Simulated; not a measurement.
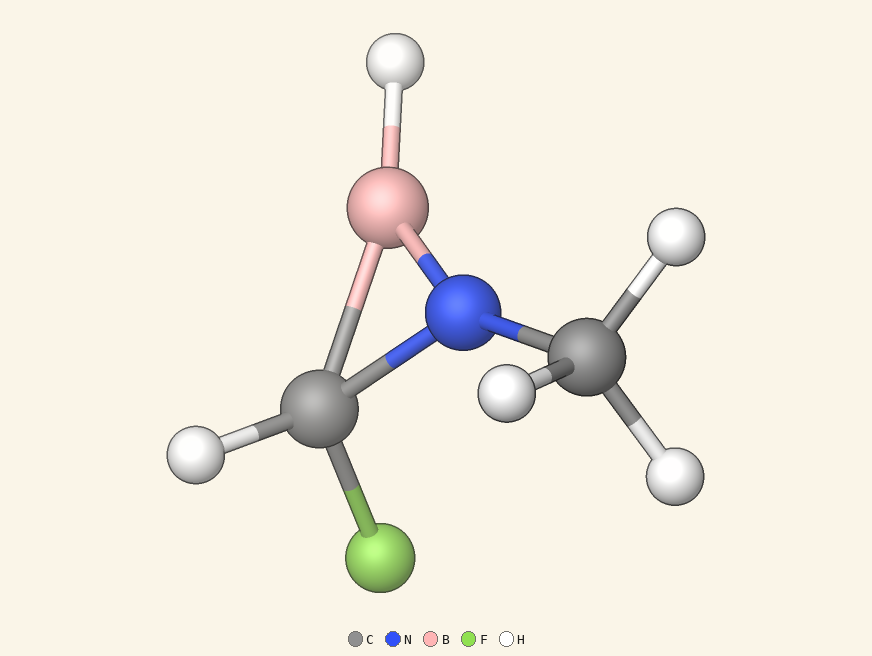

The structure as it stands in the input.

The calculation was set up as follows.

```yaml
crystal:
  periodic: [false, false, false]
  atoms:
    - {symbol: C, position_ang: [-0.852996, -0.111397, 1.091177]}
    - {symbol: N, position_ang: [0.052667, -0.249016, -0.006814]}
    - {symbol: B, position_ang: [0.766463, -0.891588, -0.959630]}
    - {symbol: C, position_ang: [0.794051, 0.646553, -0.818574]}
    - {symbol: F, position_ang: [0.029398, 1.443072, -1.660951]}
    - {symbol: H, position_ang: [-0.363870, 0.396656, 1.927158]}
    - {symbol: H, position_ang: [-1.186866, -1.096352, 1.418341]}
    - {symbol: H, position_ang: [-1.723046, 0.477121, 0.791622]}
    - {symbol: H, position_ang: [1.020980, -1.947069, -1.428094]}
    - {symbol: H, position_ang: [1.546321, 1.280822, -0.351236]}
basis:
  gaussian: {orbitals: def2-SVP}
hamiltonian: {xc: {name: PBE}}
md: {timestep: 1 fs, n_steps: 30, ensemble: nvt_langevin, temperature: 700, initial_velocities: maxwell_boltzmann, friction: 0.01, seed: 699}
```

It was started with:

```sh
dft run in.yaml --threads 2 --pin off --events-out ev --progress --plain --max-ram 4352MiB
```

Result (its end):

```
mean field -7023.78500558 eV, -258.1193380626 hartree, gradient 3.0e-5 eV, S^2 0.000000; 1 other end points of the search recorded, 0 dependent functions left out
the calculation of the forces begins
reference -7023.78503781 eV, -258.1193392470 hartree; 19, 19 occupied and 76, 76 virtual orbitals, 1080 factors
md step    30: t =    30.00 fs  T =   497.3 K  F+E_penalty+E_count = -7023.78500558 eV  E_kin = 0.642824 eV  (28 SCF iters)
Total energy: -7023.78503781 eV, -258.1193392470 hartree
Atom 0 at    -0.971340    -0.340105     1.055277 Å, force    -2.757291    -0.773133    -1.364652 eV/Å
Atom 1 at    -0.011943    -0.281249     0.045777 Å, force     3.426237    -0.842999    -3.255019 eV/Å
Atom 2 at     0.906140    -0.787785    -0.911919 Å, force    -1.691847     0.598314     1.101903 eV/Å
Atom 3 at     0.802916     0.733047    -0.716640 Å, force    -1.421930     0.086209     0.845208 eV/Å
Atom 4 at     0.055688     1.487323    -1.616590 Å, force    -0.073161    -0.034073    -0.172232 eV/Å
Atom 5 at    -0.477752    -0.358311     1.985287 Å, force     0.587082    -0.014476     2.120241 eV/Å
Atom 6 at    -1.741095    -1.232732     0.977107 Å, force     1.445437     1.118198     0.020018 eV/Å
Atom 7 at    -1.579939     0.563256     0.930500 Å, force    -0.430676     0.414335     0.500907 eV/Å
Atom 8 at     1.124945    -1.729288    -1.596104 Å, force     0.351806    -0.500015    -0.054476 eV/Å
Atom 9 at     1.347294     1.471159    -0.112830 Å, force     0.564343    -0.052361     0.258100 eV/Å
Dipole moment:    -0.080572    -0.129216     0.464606 e Å
```

The calculation finished and met its thresholds.

Run time: the run behind this (10 atoms in its input) took 99 s on 2 threads of AMD EPYC. The host was shared with other jobs. The program was a development build.
